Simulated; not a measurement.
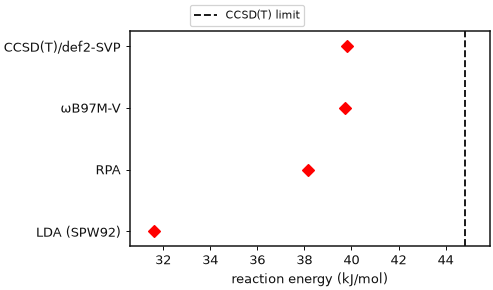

Electronic reaction energy of CH₅NSZn (C[S][Zn][NH2]) + AlH₂Cl ([AlH2][Cl]) → ZnAlNH₃Cl ([NH2][Zn][AlH][Cl]) + CH₄S (CS) (SMILES in brackets) at several levels (functionals in def2-TZVPP unless a basis is named), isolated molecules at PBE0-D4 triple-zeta geometries, minima by their frequencies, no zero-point or thermal terms. The line is frozen-core CCSD(T) at the basis limit (MP2 extrapolated from triple and quadruple zeta, plus CCSD(T) less MP2 in a smaller set). Choice of cores on heavy atoms: Zn/Cu 3s3p. RPA holds a correlation term that converges slowly with the basis, so part of the distance to the limit is basis error. The distance of CCSD(T)/def2-SVP to the limit includes basis error. The limit lies 4.8 kJ/mol from CCSD(T)/def2-TZVPP, so the line itself is uncertain by a part of that.

> Which level comes closest to the line (CCSD(T) limit), and which misses most?

Closest CCSD(T)/def2-SVP (39.8 kJ/mol), against 44.8 kJ/mol; farthest LDA (SPW92) (31.6 kJ/mol).

> Give the values.

| level | kJ/mol | less CCSD(T) limit |
| --- | --- | --- |
| CCSD(T)/def2-SVP | 39.8 | −5.0 |
| ωB97M-V | 39.7 | −5.1 |
| RPA | 38.2 | −6.6 |
| LDA (SPW92) | 31.6 | −13.2 |
| CCSD(T) limit | 44.8 | 0.0 |

Note: no scalar relativity up to krypton; one conformer of each flexible molecule.
